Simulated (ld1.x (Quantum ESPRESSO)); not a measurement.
# Pseudopotential generation for palladium: PAW, LDA (PW92), part 2 of 2

Task: generate the file, and judge it by its errors in other configurations, its logarithmic derivatives, its ghosts and its cutoff.

ld1.x (Quantum ESPRESSO) 7.5; LDA (PW92), scalar-relativistic. Earlier steps stand in the parts before.

**3. Configuration tests**

The input, Pd.test.in:

```
 &input
   title='Pd', zed=46., rel=1, dft='PW', iswitch=2,
   config='[Kr] 4d10 5s0 5p0'
 /
 &test
   file_pseudo='Pd.UPF', nconf=10,
   configts(1)='4s2 4p6 4d10 5s0 5p0',
   configts(2)='4s2 4p6 4d9 5s0 5p0',
   configts(3)='4s2 4p6 4d8 5s0 5p0',
   configts(4)='4s2 4p6 4d7 5s0 5p0',
   configts(5)='4s1 4p6 4d10 5s0 5p0',
   configts(6)='4s2 4p6 4d9 5s1 5p0',
   configts(7)='4s2 4p6 4d8 5s1 5p0',
   configts(8)='4s2 4p6 4d9.5 5s0 5p0',
   configts(9)='4s2 4p6 4d9 5s0 5p0', lsdts(9)=1,
   configts(10)='4s2 4p6 4d8 5s0 5p0', lsdts(10)=1
 /
```

On the command line:

```sh
$ ld1.x < Pd.test.in > Pd.test.out
```

Pd.test.out, the pseudopotential blocks:

```text
     ---------------------- Testing the pseudopotential ----------------------

     Pd
     scalar relativistic calculation

     atomic number is 46.00   valence charge is 18.00
     dft =SLA  PW   NOGX NOGC   lsd =0 sic =0 latt =0  beta=0.20 tr2=1.0E-14
     mesh =1235 r(mesh) =  99.12271 xmin = -7.00 dx = 0.01250

     n l     nl             e AE (Ry)        e PS (Ry)    De AE-PS (Ry)
     1 0     4S   1( 2.00)       -6.27937       -6.27936       -0.00000
     2 1     4P   1( 6.00)       -3.77496       -3.77496        0.00000
     3 2     4D   1(10.00)       -0.31669       -0.31669        0.00000
     2 0     5S   1( 0.00)       -0.26540       -0.26540       -0.00000
     3 1     5P   1( 0.00)       -0.02615       -0.02617        0.00001

     eps = 1.1E-15  iter =  8

     Etot =  -10082.265343 Ry,   -5041.132671 Ha, -137176.208239 eV
     Etotps =  -502.141309 Ry,    -251.070654 Ha,   -6831.980548 eV

     Ekin =     347.712011 Ry,     173.856005 Ha,    4730.862915 eV
     Encl =    -797.675208 Ry,    -398.837604 Ha,  -10852.924090 eV
     Ehrt =     226.017772 Ry,     113.008886 Ha,    3075.128447 eV
     Ecxc =    -278.195884 Ry,    -139.097942 Ha,   -3785.047821 eV
     (Ecc =     -14.118014 Ry,      -7.059007 Ha,    -192.085369 eV)

     ---------------------- End of pseudopotential test ----------------------

     ---------------------- Testing the pseudopotential ----------------------

     Pd
     [...]
     n l     nl             e AE (Ry)        e PS (Ry)    De AE-PS (Ry)
     1 0     4S   1( 2.00)       -7.11377       -7.10462       -0.00915  !
     2 1     4P   1( 6.00)       -4.60341       -4.59284       -0.01057  !
     3 2     4D   1( 9.00)       -1.09419       -1.08923       -0.00496
     2 0     5S   1( 0.00)       -0.83594       -0.83646        0.00052
     3 1     5P   1( 0.00)       -0.46888       -0.46987        0.00099

     eps = 2.9E-15  iter = 18

     Etot =  -10081.575392 Ry,   -5040.787696 Ha, -137166.820974 eV
     Etotps =  -501.453526 Ry,    -250.726763 Ha,   -6822.622784 eV
     dEtot_ae =       0.689951 Ry
     dEtot_ps =       0.687783 Ry,   Delta E=       0.002168 Ry

     [...]
     ---------------------- End of pseudopotential test ----------------------

     ---------------------- Testing the pseudopotential ----------------------

     Pd
     [...]
     n l     nl             e AE (Ry)        e PS (Ry)    De AE-PS (Ry)
     1 0     4S   1( 2.00)       -8.12532       -8.10628       -0.01904  !
     2 1     4P   1( 6.00)       -5.60287       -5.57922       -0.02365  !
     3 2     4D   1( 8.00)       -2.02698       -2.01490       -0.01208  !
     2 0     5S   1( 0.00)       -1.51247       -1.51415        0.00169
     3 1     5P   1( 0.00)       -1.04476       -1.04641        0.00165

     eps = 8.6E-15  iter = 21

     Etot =  -10080.025858 Ry,   -5040.012929 Ha, -137145.738499 eV
     Etotps =  -499.912440 Ry,    -249.956220 Ha,   -6801.655244 eV
     dEtot_ae =       2.239485 Ry
     dEtot_ps =       2.228869 Ry,   Delta E=       0.010616 Ry

     [...]
     ---------------------- End of pseudopotential test ----------------------

     ---------------------- Testing the pseudopotential ----------------------

     Pd
     [...]
     n l     nl             e AE (Ry)        e PS (Ry)    De AE-PS (Ry)
     1 0     4S   1( 2.00)       -9.26822       -9.24309       -0.02513  !
     2 1     4P   1( 6.00)       -6.72811       -6.69426       -0.03386  !
     3 2     4D   1( 7.00)       -3.07703       -3.05937       -0.01766  !
     2 0     5S   1( 0.00)       -2.26988       -2.27609        0.00621  !
     3 1     5P   1( 0.00)       -1.71279       -1.71526        0.00247

     eps = 6.0E-15  iter = 20

     Etot =  -10077.482879 Ry,   -5038.741440 Ha, -137111.139506 eV
     Etotps =  -497.384236 Ry,    -248.692118 Ha,   -6767.257286 eV
     dEtot_ae =       4.782464 Ry
     dEtot_ps =       4.757072 Ry,   Delta E=       0.025392 Ry

     [...]
     ---------------------- End of pseudopotential test ----------------------

     ---------------------- Testing the pseudopotential ----------------------

     Pd
     [...]
     n l     nl             e AE (Ry)        e PS (Ry)    De AE-PS (Ry)
     1 0     4S   1( 1.00)       -7.24513       -7.23016       -0.01497  !
     2 1     4P   1( 6.00)       -4.71794       -4.69977       -0.01817  !
     3 2     4D   1(10.00)       -1.16241       -1.15486       -0.00754  !
     2 0     5S   1( 0.00)       -0.84172       -0.84377        0.00205
     3 1     5P   1( 0.00)       -0.46931       -0.47084        0.00153

     eps = 5.4E-15  iter = 19

     Etot =  -10075.526261 Ry,   -5037.763131 Ha, -137084.518361 eV
     Etotps =  -495.407942 Ry,    -247.703971 Ha,   -6740.368432 eV
     dEtot_ae =       6.739082 Ry
     dEtot_ps =       6.733366 Ry,   Delta E=       0.005715 Ry

     [...]
     ---------------------- End of pseudopotential test ----------------------

     ---------------------- Testing the pseudopotential ----------------------

     Pd
     [...]
     n l     nl             e AE (Ry)        e PS (Ry)    De AE-PS (Ry)
     1 0     4S   1( 2.00)       -6.52377       -6.51342       -0.01035  !
     2 1     4P   1( 6.00)       -4.01121       -3.99944       -0.01177  !
     3 2     4D   1( 9.00)       -0.50713       -0.50193       -0.00519  !
     2 0     5S   1( 1.00)       -0.34193       -0.34268        0.00076
     3 1     5P   1( 0.00)       -0.06645       -0.06713        0.00068

     eps = 6.1E-15  iter = 22

     Etot =  -10082.159380 Ry,   -5041.079690 Ha, -137174.766545 eV
     Etotps =  -502.038286 Ry,    -251.019143 Ha,   -6830.578855 eV
     dEtot_ae =       0.105963 Ry
     dEtot_ps =       0.103023 Ry,   Delta E=       0.002940 Ry

     [...]
     ---------------------- End of pseudopotential test ----------------------

     ---------------------- Testing the pseudopotential ----------------------

     Pd
     [...]
     n l     nl             e AE (Ry)        e PS (Ry)    De AE-PS (Ry)
     1 0     4S   1( 2.00)       -7.42308       -7.40114       -0.02194  !
     2 1     4P   1( 6.00)       -4.90035       -4.87419       -0.02616  !
     3 2     4D   1( 8.00)       -1.33743       -1.32422       -0.01320  !
     2 0     5S   1( 1.00)       -0.94240       -0.94326        0.00086
     3 1     5P   1( 0.00)       -0.54721       -0.54854        0.00133

     eps = 1.3E-15  iter = 21

     Etot =  -10081.250843 Ry,   -5040.625422 Ha, -137162.405267 eV
     Etotps =  -501.138803 Ry,    -250.569401 Ha,   -6818.340760 eV
     dEtot_ae =       1.014500 Ry
     dEtot_ps =       1.002506 Ry,   Delta E=       0.011994 Ry

     [...]
     ---------------------- End of pseudopotential test ----------------------

     ---------------------- Testing the pseudopotential ----------------------

     Pd
     [...]
     n l     nl             e AE (Ry)        e PS (Ry)    De AE-PS (Ry)
     1 0     4S   1( 2.00)       -6.67001       -6.66599       -0.00402
     2 1     4P   1( 6.00)       -4.16340       -4.15891       -0.00450
     3 2     4D   1( 9.50)       -0.68226       -0.68035       -0.00191
     2 0     5S   1( 0.00)       -0.53487       -0.53520        0.00033
     3 1     5P   1( 0.00)       -0.22561       -0.22612        0.00051

     eps = 6.6E-15  iter = 18

     Etot =  -10082.017769 Ry,   -5041.008885 Ha, -137172.839830 eV
     Etotps =  -501.894198 Ry,    -250.947099 Ha,   -6828.618442 eV
     dEtot_ae =       0.247573 Ry
     dEtot_ps =       0.247110 Ry,   Delta E=       0.000463 Ry

     [...]
     ---------------------- End of pseudopotential test ----------------------

     ---------------------- Testing the pseudopotential ----------------------

     Pd
     [...]
     n l     nl             e AE (Ry)        e PS (Ry)    De AE-PS (Ry)
     1 0     4S   1( 1.00)       -7.13599       -7.12704       -0.00895  !
     2 1     4P   1( 3.00)       -4.62623       -4.61572       -0.01051  !
     3 2     4D   1( 5.00)       -1.11530       -1.11033       -0.00497
     2 0     5S   1( 0.00)       -0.84495       -0.84554        0.00059
     3 1     5P   1( 0.00)       -0.47395       -0.47496        0.00100
     1 0     4S   2( 1.00)       -7.08905       -7.07985       -0.00920  !
     2 1     4P   2( 3.00)       -4.57811       -4.56767       -0.01044  !
     3 2     4D   2( 4.00)       -1.07098       -1.06610       -0.00488
     2 0     5S   2( 0.00)       -0.82608       -0.82652        0.00044
     3 1     5P   2( 0.00)       -0.46332       -0.46429        0.00096

     eps = 6.3E-15  iter = 21

     Etot =  -10081.586467 Ry,   -5040.793233 Ha, -137166.971657 eV
     Etotps =  -501.464581 Ry,    -250.732290 Ha,   -6822.773200 eV
     dEtot_ae =       0.678876 Ry
     dEtot_ps =       0.676728 Ry,   Delta E=       0.002149 Ry

     [...]
     ---------------------- End of pseudopotential test ----------------------

     ---------------------- Testing the pseudopotential ----------------------

     Pd
     [...]
     n l     nl             e AE (Ry)        e PS (Ry)    De AE-PS (Ry)
     1 0     4S   1( 1.00)       -8.17088       -8.15242       -0.01846  !
     2 1     4P   1( 3.00)       -5.64965       -5.62616       -0.02349  !
     3 2     4D   1( 5.00)       -2.07132       -2.05910       -0.01222  !
     2 0     5S   1( 0.00)       -1.53312       -1.53509        0.00198
     3 1     5P   1( 0.00)       -1.05844       -1.06020        0.00176
     1 0     4S   2( 1.00)       -8.06987       -8.05038       -0.01949  !
     2 1     4P   2( 3.00)       -5.54628       -5.52279       -0.02349  !
     3 2     4D   2( 3.00)       -1.97389       -1.96207       -0.01182  !
     2 0     5S   2( 0.00)       -1.48762       -1.48902        0.00139
     3 1     5P   2( 0.00)       -1.02816       -1.02966        0.00150

     eps = 6.2E-15  iter = 24

     Etot =  -10080.074494 Ry,   -5040.037247 Ha, -137146.400223 eV
     Etotps =  -499.960886 Ry,    -249.980443 Ha,   -6802.314393 eV
     dEtot_ae =       2.190849 Ry
     dEtot_ps =       2.180422 Ry,   Delta E=       0.010427 Ry

     [...]
     ---------------------- End of pseudopotential test ----------------------
```

Energies count from the reference configuration 4s2 4p6 4d10 5s0 5p0; the error is all-electron less pseudo. Spin-polarised rows fill open shells by Hund's rule and count from the unpolarised reference. The frozen-core shift comes from a second all-electron run, not shown, with the core orbitals held at their reference shape; it is that run's ΔE less the relaxed one.

```tsv
valence configuration	charge	ΔE all-electron (eV)	error AE − PS (meV)	frozen-core shift (meV)
4s2 4p6 4d9 5s0 5p0	+1	9.387	+29	-1.4
4s2 4p6 4d8 5s0 5p0	+2	30.470	+144	-3.0
4s2 4p6 4d7 5s0 5p0	+3	65.069	+345	-3.4
4s1 4p6 4d10 5s0 5p0	+1	91.690	+78	+26
4s2 4p6 4d9 5s1 5p0	0	1.442	+40	-3.3
4s2 4p6 4d8 5s1 5p0	+1	13.803	+163	-5.3
4s2 4p6 4d9.5 5s0 5p0	+0.5	3.368	+6.3	-0.6
4s2 4p6 4d9 5s0 5p0 (spin-polarised)	+1	9.237	+29	-1.3
4s2 4p6 4d8 5s0 5p0 (spin-polarised)	+2	29.808	+142	-2.5
```

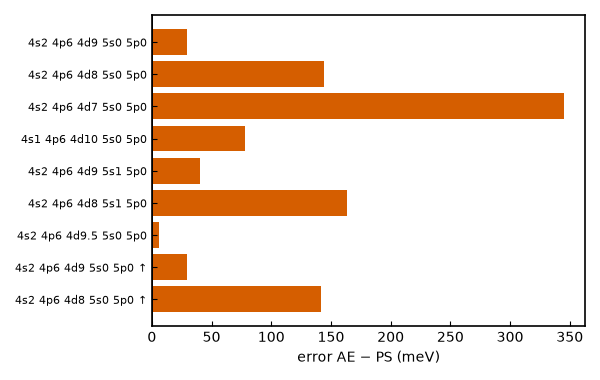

Error of the potential in each test configuration; ↑ marks spin-polarised tests.

**4. Logarithmic derivatives**

Taken from the files of the generation run. The phase is arctan(r·u′/u) with u = r·R, unwrapped, with energies in Ry. A pole is an energy at which the radial function vanishes at the test radius. The pseudo phase is shifted by a multiple of π to meet the all-electron one at the reference energy. Levels narrower than the energy grid can be missing from the poles. Left out: p, where the overlap operator is not positive , so their phases aren't trusted. The last column is the largest difference on the grid between −1 and +1 Ry.

| channel | radius (bohr) | reference (Ry) | poles AE | poles PS | window around the reference with phases within 0.05 rad (Ry) | largest difference near zero (rad) |
| --- | --- | --- | --- | --- | --- | --- |
| s | 1.80 | -0.27 | -5.93 | -5.93 | the whole range | 0.000 |
| d | 1.80 | -0.32 | 1.22 | 1.22 | the whole range | 0.000 |

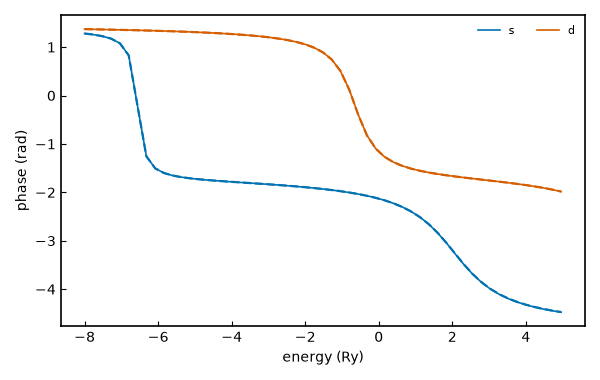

All-electron (solid) and pseudo (dashed) phases against energy.

**5. Cutoff and ghost test in a Bessel basis**

This step uses the generator's waves and projectors in a separate script. Basis: spherical Bessel functions vanishing at 20 bohr, q² up to the cutoff; potential fixed at the reference.

No cutoffs are read. The overlap operator is not positive in p (lowest eigenvalue -0.336), so the test is not defined there. The ghost test is not conclusive.

**6. Summary of results**

The summary covers parts 1 to 2.

```
                                                quantity                              value
                                                 cutoffs                     not determined
                                            bound ghosts                     not determined
         largest test error (AE − PS), unpolarised tests  +345 meV, for 4s2 4p6 4d7 5s0 5p0
largest phase difference near zero energy, channels read                          0.000 rad
         lowest eigenvalue of the overlap (Bessel basis)                         -0.336 (p)
               density cutoff estimated by the generator                             393 Ry
```

In words: The overlap operator is not positive definite in p, so a plane-wave run would break down once the basis is large enough. By total energies transferability is poor: the largest error is 345 meV on 65.1 eV, for 4s2 4p6 4d7 5s0 5p0. That test lies far up in energy; among those under 40 eV, nearer to bonding, the largest error is 163 meV. Freezing the core alone would shift it much less, so the error comes from the pseudisation. No cutoffs are read. Ghosts could not be judged. Near zero energy the phases of the channels with partial waves that could be evaluated agree within 0.001 rad. These are tests on the free atom; a crystal test is still owed.

Timing: the run behind this took 3.5 s (wall time) on one thread of Arm Neoverse V2. The machine was shared with other jobs, which can slow a run.
